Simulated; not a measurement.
Single-point calculation of LaHg$_{2}$

The run: single-point calculation of LaHg$_{2}$ (P6/mmm, 3 atoms in the cell). Method and program: DFT, PBE, plane waves, PAW.

The structure was built on a prototype by a generator; it need not be a known phase.

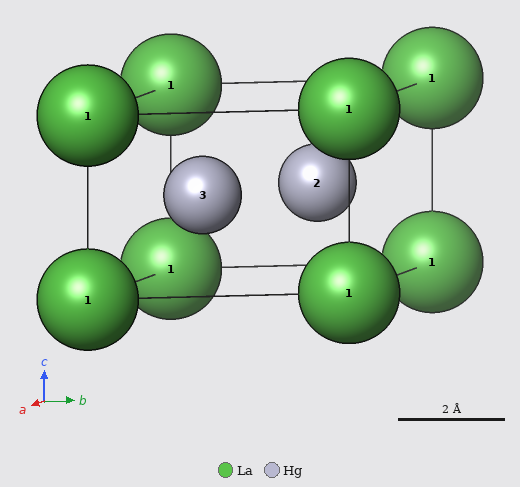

The structure as given in the input (spheres-only view of the cell of the calculation, seen slightly off an axis; atoms are numbered from 1 in the order of the input).

### The input
```yaml
crystal:
  lattice:
    - [5.051740841379, 2.799042321693e-33, 9.510412310907e-34]
    - [-2.525870420689, 4.374935901969, -9.687360832089e-18]
    - [1.029751365622e-33, -1.211177727151e-17, 3.506155894628]
  atoms:
    - { symbol: La, position: [2.765356045555e-34, 5.318369599432e-35, -3.709206150687e-68] }
    - { symbol: Hg, position: [0.3333333333333, 0.6666666666667, 0.5] }
    - { symbol: Hg, position: [0.6666666666667, 0.3333333333333, 0.5] }
basis:
  ecutwfc: 420
  Ecutrho_ratio: 4
kpoints:
  mp_grid: { grid: [8, 8, 6] }
hamiltonian:
  xc: pbe
scf:
  occupations: { method: gaussian, width: 0.05 }
  max_iter: 75
output:
  forces: true
  stress: true
```

Run on 4 threads of Arm Neoverse N1, 98 GiB of memory available, shared host.

Launched with:
```bash
dft run input.yaml --threads 4 --pin off --max-ram 6144MiB --backend cpu --events-out ev --progress --plain --runs-dir out
```

### What the program printed
```
Error: YAML parse error: error: line 12 column 3: unknown field `Ecutrho_ratio`, expected one of ecutwfc, ecutrho_ratio, smooth_cutoff_half_width, xc_grid, low_memory, fft_grid_basis, precision, gaussian, splines
  --> <input>:12:3
   |
10 | basis:
11 |   ecutwfc: 420
12 |   Ecutrho_ratio: 4
   |   ^ unknown field `Ecutrho_ratio`, expected one of ecutwfc, ecutrho_ratio, smooth_cutoff_half_width, xc_grid, low_memory, fft_grid_basis, precision, gaussian, splines
13 | kpoints:
14 |   mp_grid: { grid: [8, 8, 6] }
   |
```

### Outcome

- outcome: refused by the program
- space group (tolerance 0.01 Å): P6/mmm (191)

### Diagnosis

A setting was made wrong on purpose: a misspelt key (`basis.ecutrho_ratio`). The program refused the input: “YAML parse error: error: line 12 column 3: unknown field `Ecutrho_ratio`, expected one of ecutwfc, ecutrho_ratio, smooth_cutoff_half_width, xc_grid, low_memory, fft_grid_basis, precision, gaussian, splines --> <input>:12:3 | 10 | basis: 11 | ecutwfc: 420 12 | Ecutrho_ratio: 4 | ^ unknown field `Ecutrho_ratio`, …”

Timing: the run behind this (3 atoms in its input) lasted 0.03 s of wall time on 4 threads of Arm Neoverse N1. The machine was shared, and the program was a development build.
